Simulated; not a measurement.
# Al2H5NSe: vertical spin-state energies

Which spin state of Al2H5NSe lies lowest at this geometry? The task is vertical spin-state energies, for Al2H5NSe. SMILES: [NH2][Al]([AlH2])[SeH].

Program: an electronic-structure code through its Python package. Level of theory: MP2/cc-pVDZ. These are calculated values, not measurements.

### Step 1. The structure

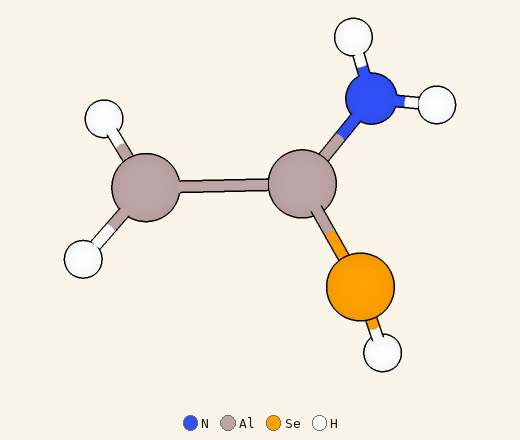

The structure that the script starts from, seen from a chosen angle (nitrogen blue, aluminium light grey, selenium orange, hydrogen white).

No structure file is read: the coordinates are typed or built in the script.

### Step 2. The code

The input, al2h5nse.py:

```python
"""Gap between spin states of Al2H5NSe at one geometry."""

import dft

mol = (
    dft.Crystal.molecule()
    .atom("N", (-0.0277, 1.6814, -1.0055))
    .atom("Al", (-0.3388, 0.1398, 0.0183))
    .atom("Al", (1.3625, -1.6403, -0.0006))
    .atom("Se", (-2.2578, -0.1136, 1.3226))
    .atom("H", (-0.9383, 2.2953, -0.9253))
    .atom("H", (-0.0345, 1.4433, -2.0185))
    .atom("H", (2.749, -1.4612, -0.8533))
    .atom("H", (1.2163, -2.9482, 0.8735))
    .atom("H", (-1.6421, 0.5572, 2.5718))
)

base = (
    mol.calculation()
    .basis(gaussian="cc-pVDZ")
    .correlation("mp2", electrons="valence")
)
found = {}
for unpaired in [0, 2]:
    rep = base.spin("collinear", total=unpaired).run(threads=1, pin="off").report
    s = unpaired / 2
    found[unpaired] = rep["free_energy_ev"]
    print(f"2S+1 = {unpaired + 1}: E = {found[unpaired]:.5f} eV, <S^2> = {abs(rep['mean_field']['state']['spin_squared']):.3f} (pure state {s * (s + 1):.2f})")
lowest = min(found, key=found.get)
for unpaired, e in found.items():
    print(f"multiplicity {unpaired + 1}: {23.060548 * (e - found[lowest]):.1f} kcal/mol above the lowest")
```

### Step 3. What the engine is handed

The engine receives this input (first run):

```yaml
crystal:
  periodic: [false, false, false]
  atoms:
    - { symbol: "N", position_ang: [-0.0277, 1.6814, -1.0055] }
    - { symbol: Al, position_ang: [-0.3388, 0.1398, 0.0183] }
    - { symbol: Al, position_ang: [1.3625, -1.6403, -0.0006] }
    - { symbol: Se, position_ang: [-2.2578, -0.1136, 1.3226] }
    - { symbol: H, position_ang: [-0.9383, 2.2953, -0.9253] }
    - { symbol: H, position_ang: [-0.0345, 1.4433, -2.0185] }
    - { symbol: H, position_ang: [2.749, -1.4612, -0.8533] }
    - { symbol: H, position_ang: [1.2163, -2.9482, 0.8735] }
    - { symbol: H, position_ang: [-1.6421, 0.5572, 2.5718] }
basis:
  gaussian:
    orbitals: cc-pVDZ
magnetization:
  spin_polarized: true
  initial_magnetization: 0.0
correlation:
  method: mp2
  electrons: valence
```

### Step 4. Launch

Command:

```
python al2h5nse.py
```

Output:

```text
2S+1 = 1: E = -80041.74355 eV, <S^2> = 0.000 (pure state 0.00)
2S+1 = 3: E = -80039.51193 eV, <S^2> = 2.006 (pure state 2.00)
multiplicity 1: 0.0 kcal/mol above the lowest
multiplicity 3: 51.5 kcal/mol above the lowest
```

Wall time 13 s (1 thread of Arm Neoverse V2, shared host); peak memory 0.38 GiB.

### Step 5. Inputs of later runs

The engine's inputs for the other runs:

Run 2, against run 1:

```diff
@@ -18 +18 @@
-  initial_magnetization: 0.0
+  initial_magnetization: 2.0
```

### Step 6. What each run gave

From the records of these 2 runs:

| run | 2S+1 | energy from run 1 (eV) | <S²> | iterations in all | CPU time (s) |
| --- | --- | --- | --- | --- | --- |
| 1 | 1 | 0.0000 | 0.00 | 19 | 4.8 |
| 2 | 3 | 2.2316 | 2.01 | 29 | 7.6 |

### Step 7. Results

| quantity | value |
| --- | --- |
| runs compared | 2 |
| lowest | run 1 (2S+1 = 1) |
| next above it by | 2.232 eV |

In order: multiplicity 1 (+0.00 eV) and multiplicity 3 (+2.23 eV), all at the one geometry. The geometry is a force-field or estimated start, not a minimum of this method, and the basis set is short of its limit. All parts are taken at fixed geometry, without zero-point energy.
